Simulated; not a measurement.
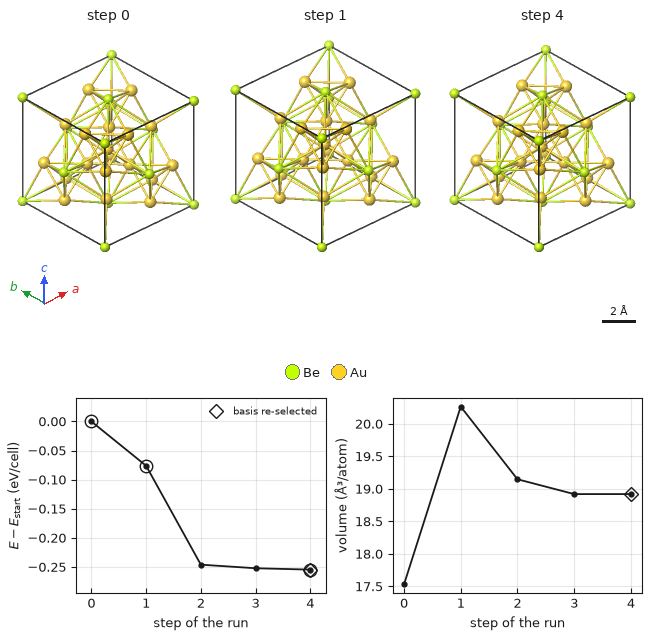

Frames of a relaxation of crystalline BeAu$_{5}$ (a generated structure, set up in F-43m) (coarse preliminary run), marked on the history of the run. Style: ball-and-stick. Shown: the conventional cell (4 times the calculation's cell), from a free direction. Lengths and directions refer to the drawn axes.

All numbers below come from DFT PBE, scalar-relativistic, plane waves, PAW.

Input file:
```yaml
crystal:
  lattice:
    - [0.0, 3.74663135, 3.74663135]
    - [3.74663135, 0.0, 3.74663135]
    - [3.74663135, 3.74663135, 0.0]
  atoms:
    - { symbol: Be, position: [0.0, 0.0, 0.0] }
    - { symbol: Au, position: [0.75, 0.75, 0.75] }
    - { symbol: Au, position: [0.375, 0.375, 0.875] }
    - { symbol: Au, position: [0.375, 0.875, 0.375] }
    - { symbol: Au, position: [0.875, 0.375, 0.375] }
    - { symbol: Au, position: [0.375, 0.375, 0.375] }
basis:
  ecutwfc: 420
kpoints:
  mp_grid: { grid: [4, 4, 4] }
hamiltonian:
  xc: pbe
scf:
  occupations: { method: gaussian, width: 0.1 }
  lower_state_search: "off"
output:
  forces: true
  stress: true
  eigenvalues: true
relax:
  adjacent_minimum: "off"
  f_tol: 0.04
  max_steps: 70
  cell: { stress_tol: 0.4 }
```

Command:
```bash
dft run input.yaml --threads 1 --pin off --max-ram 2560MiB --backend cpu --events-out ev --progress --plain --runs-dir out
```

Describe the path.

Answer. Over 3 accepted moves (4 points after the start) the energy falls by 0.254 eV per cell of the calculation. The largest force component goes from 0.056 to 0.0021 eV/Å. The pressure goes from 10.66 to −0.02 GPa. The SCF was repeated once at an unchanged geometry on a basis and grid sized afresh for the cell, which shifted the energy by 2.4 meV per cell of the calculation at most. The atoms keep their places relative to the cell (all moves are under 0.005 Å). The volume changes by +7.9 %, with a = b = c 7.493 → 7.686 Å (+2.6 %). Some distances before and after: Be1–Au2 3.245 → 3.328 Å, Be1–Au3 3.107 → 3.186 Å, Au3–Au4 2.649 → 2.720 Å. The space group stays F-43m (No. 216). From step 0 to 1: volume +15.6 %, energy −76.1 meV per cell of the calculation. From step 1 to 4: volume −6.6 %, energy −0.178 eV per cell of the calculation.

The PBE cell relaxation behind this (6 atoms in its input) took 15 s on one thread of Intel Xeon at 2.8 GHz (Skylake/Cascade Lake), with a peak memory of 0.43 GiB. The host was shared with other jobs. The program was a development build.
